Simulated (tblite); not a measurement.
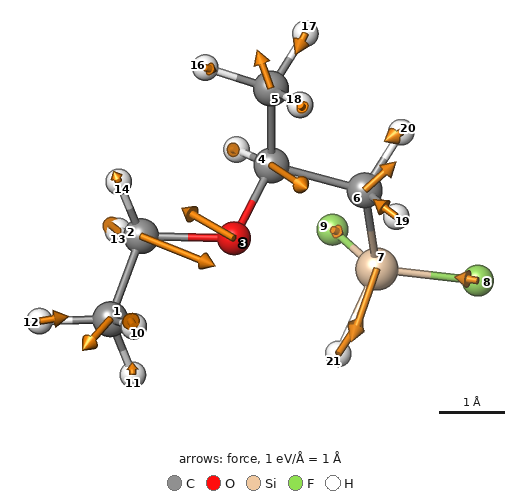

Starting geometry of C5H12F2OSi with the computed forces as orange arrows. Style: ball-and-stick. Shown at a tilt.

These are results of tblite, GFN2-xTB geometry optimisation, gas phase, not measurements. 

What follows when this structure is relaxed?

Answer. It isn't relaxed: the largest force vector, on a C atom, is 1.43 eV/Å. The final displacements have little in common with the starting forces (cosine between the two patterns 0.06). After 138 geometry steps the energy has fallen by 6.74 kcal/mol. The largest move after the best rigid fit is that of an F atom, 1.62 Å. By element the largest moves are F 1.62 Å, H 1.21 Å, Si 0.78 Å, C 0.57 Å, O 0.25 Å. Among the contacts that change: O–Si 3.280 → 2.524 Å, H–Si 1.485 → 1.439 Å, C–O 1.447 → 1.411 Å, C–Si 1.865 → 1.894 Å. Among the angles between lasting bonds that change: C–C–Si 114.8° → 104.9°, F–Si–F 108.5° → 99.8°, C–Si–H 112.7° → 121.3°. Among other motions, groups turn about C–C by about 40°. Cost: 1.1 s on 1 thread of Arm Neoverse V1 (shared host).
